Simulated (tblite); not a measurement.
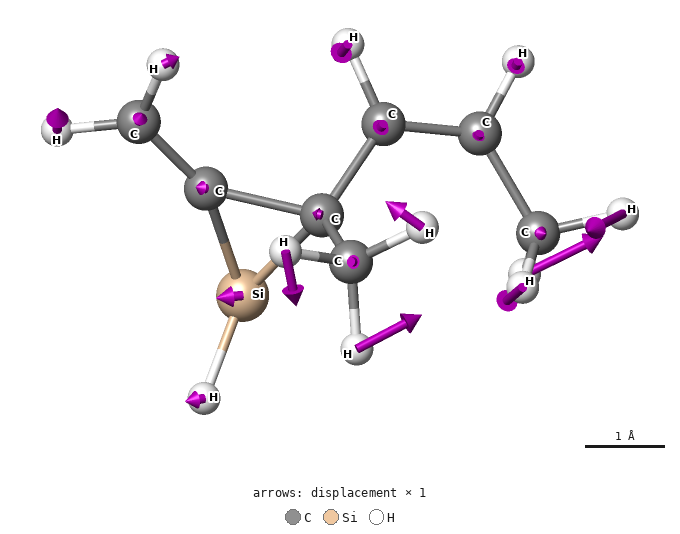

This is a relaxation of C7H11Si (multiplicity 2). The starting structure is drawn; purple arrows show the displacements, at their true length. The two geometries are superimposed by the best rigid fit.

A ball-and-stick model, seen at a tilt.

Computed with GFN2-xTB geometry optimisation, gas phase in tblite 0.8.0. 

Question: Atoms of which element are displaced furthest, and by how much?

Answer: Hydrogen: up to 1.16 Å, against 0.35 Å for silicon.

Question: Describe the change and its energy.

Answer: An H atom moves most after the best rigid fit: 1.16 Å. Largest moves by element: H 1.16 Å, Si 0.35 Å, C 0.24 Å. Near-neighbour distances that change, for instance: C–Si 1.844 → 1.948 Å, C–H 1.127 → 1.087 Å, C–C 1.342 → 1.316 Å, C–C 1.495 → 1.470 Å. Bond angles that change, for instance: C–C–H 114.6° → 122.2°, C–C–H 105.5° → 112.7°, H–C–H 122.7° → 116.0°. Among other motions, torsion angles change about C–C by about 65°, C–C by about 50°. After 164 geometry steps the energy has fallen by 0.476 eV.

The GFN2-xTB geometry optimisation behind this (19 atoms in its input) took 1.1 s of wall time on one thread of Arm Neoverse V2, with a peak memory of 0.18 GiB. The host was shared with other jobs, which can slow a run.
